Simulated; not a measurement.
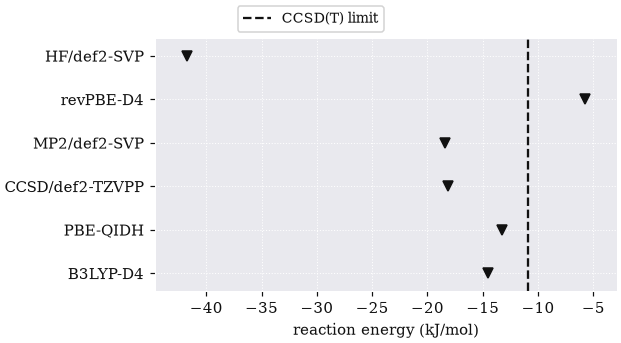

Electronic reaction energy of CH₄ClISi (C[SiH](Cl)I) + H₂ ([H][H]) → SiH₂ICl (Cl[SiH2]I) + CH₄ (C) (SMILES in brackets) at several levels (functionals in def2-TZVPP unless a basis is named), isolated molecules at PBE0-D4 triple-zeta geometries, minima by their frequencies, no zero-point or thermal terms. The line is frozen-core CCSD(T) at the basis limit (MP2 extrapolated from triple and quadruple zeta, plus CCSD(T) less MP2 in a smaller set). PBE-QIDH holds a correlation term that converges slowly with the basis, so part of the distance to the limit is basis error. No dispersion term is added to PBE-QIDH. The distance of HF/def2-SVP, MP2/def2-SVP and CCSD/def2-TZVPP to the limit includes basis error. Core potentials past Kr.

Question: What range do the values span, the line included?

Answer: From −41.8 kJ/mol (HF/def2-SVP) to −5.7 kJ/mol (revPBE-D4).

Question: Give the values.

Answer:
```tsv
level	kJ/mol	less CCSD(T) limit
HF/def2-SVP	−41.8	−30.8
revPBE-D4	−5.7	5.2
MP2/def2-SVP	−18.4	−7.5
CCSD/def2-TZVPP	−18.1	−7.2
PBE-QIDH	−13.3	−2.4
B3LYP-D4	−14.6	−3.6
CCSD(T) limit	−10.9	0.0
```

Known limits of this run: outer-core shells are correlated without core-valence functions, which makes the correlated values less sure; spin-orbit coupling is left out, and with I it can shift these values.
